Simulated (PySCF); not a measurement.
Run report: SiNH3, frequency calculation

System: SiNH3.
Method: RKS PBE0-D4/def2-SVP, density fitting (PySCF 2.14.0).

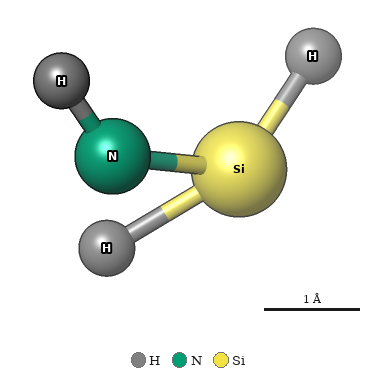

Fig. 1: The structure as given in the input (ball-and-stick view, seen at a tilt). Bond lengths as drawn: H–N 1.02 Å, H–Si 1.49 to 1.62 Å and N–Si 1.67 Å.

Input:
```python
import json, numpy as np
from pyscf import gto, scf, dft, mp, cc
EV, BOHR = 27.211386245988, 0.529177210903
mol = gto.M(atom="""
H -0.502600 -1.181600 -0.296700
N 0.246300 -0.542200 0.584800
Si 0.042900 0.233700 -0.874600
H -0.023600 1.718200 -0.971500
H 0.237000 -0.228100 1.557900
""", basis="def2-svp", charge=0, spin=0, max_memory=7225, verbose=0)
def mean_field(mol, dm=None):
    mf = dft.RKS(mol, xc="pbe0").density_fit()
    mf.conv_tol = 1e-9; mf.grids.level = 4
    mf.kernel(dm0=dm)
    if not mf.converged: mf = mf.newton().run(mf.mo_coeff, mf.mo_occ)
    assert mf.converged
    return mf
def d4(mol):
    from pyscf.dispersion.dftd4 import DFTD4Dispersion
    real = gto.M(atom=[(mol.atom_pure_symbol(i), mol.atom_coord(i)) for i in range(5)], unit='B', charge=mol.charge, spin=None, basis='def2-svp', verbose=0)
    r = DFTD4Dispersion(real, xc="pbe0", atm=True).get_dispersion(grad=True); return r["energy"], r["gradient"]
def energy_and_gradient(mol, dm=None):
    mf = mean_field(mol, dm); e, g = d4(mol)
    return mf, (mf.e_tot + e) * EV, (mf.nuc_grad_method().kernel()[:5] + g) * EV / BOHR
out = {}
from pyscf.hessian import thermo
mf = mean_field(mol); n = mol.natm; h = mf.Hessian().kernel(); x0 = mol.atom_coords()
for i in range(n):
    for a in range(3):
        g = []
        for s in (1, -1):
            x = x0.copy(); x[i, a] += s * 0.005; g.append(d4(mol.set_geom_(x, unit='B', inplace=False))[1])
        h[i, :, a, :] += (g[0] - g[1]) / 0.01
for i in range(n): h[i, i] -= h[i].sum(0)  # translational sum rule: the analytic Hessian lacks the grid's response
w = thermo.harmonic_analysis(mol, h, imaginary_freq=False)['freq_wavenumber']; r = w[w > 0] * 1.239842e-4; T = [298.15, 498.15, 698.15, 898.15]
print("Vibrations: " + " ".join(f"{a:.2f}" for a in w) + f" cm⁻¹, zero-point energy {r.sum() / 2:.6f} eV")
A = [r.sum() / 2 + 8.617333e-5 * t * np.log(1 - np.exp(-r / 8.617333e-5 / t)).sum() for t in T]
out.update(energy=(mf.e_tot + d4(mol)[0]) * EV, converged=True, hessian=(h.transpose(0, 2, 1, 3).reshape(3 * n, -1) * EV / BOHR**2).round(5).tolist(), temperatures=T, free_energy=A)
out['s2'] = mf.spin_square()[0]; out['nelec'] = mol.nelec
print(f"Total energy {out['energy']:.6f} eV, <S^2> {out['s2']:.4f}")
json.dump(out, open("out.json", "w"), default=float)
```

Launch command:
```bash
OMP_NUM_THREADS=4 python run.py
```

Output:
```
Vibrations: -1618.82 -312.90 630.72 728.60 938.51 1064.11 2045.11 2233.03 3525.07 cm⁻¹, zero-point energy 0.692151 eV
Total energy -9404.266852 eV, <S^2> 0.0000
```

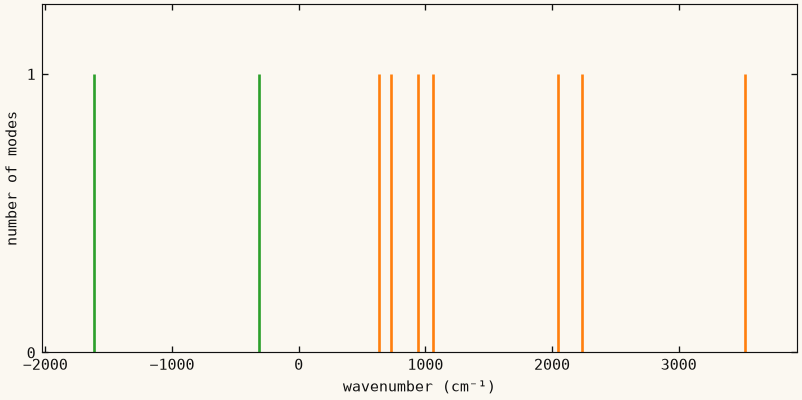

Fig. 2: Harmonic vibrational wavenumbers from the force constants; neighbouring modes closer than 23 cm⁻¹ are counted in one stick, and imaginary ones are drawn at negative wavenumbers. 9 modes from 1619i to 3525 cm⁻¹, 2 imaginary beyond 8i (1619i, 313i cm⁻¹): not a minimum.

Summary:

- outcome: converged
- total energy: −9404.2669 eV
- hardware: 4 threads of Oxide Virtual Turin-like, 27 GiB of memory available, shared host
- wall time: 16 s (CPU time 56 s)
- peak memory: 0.68 GiB
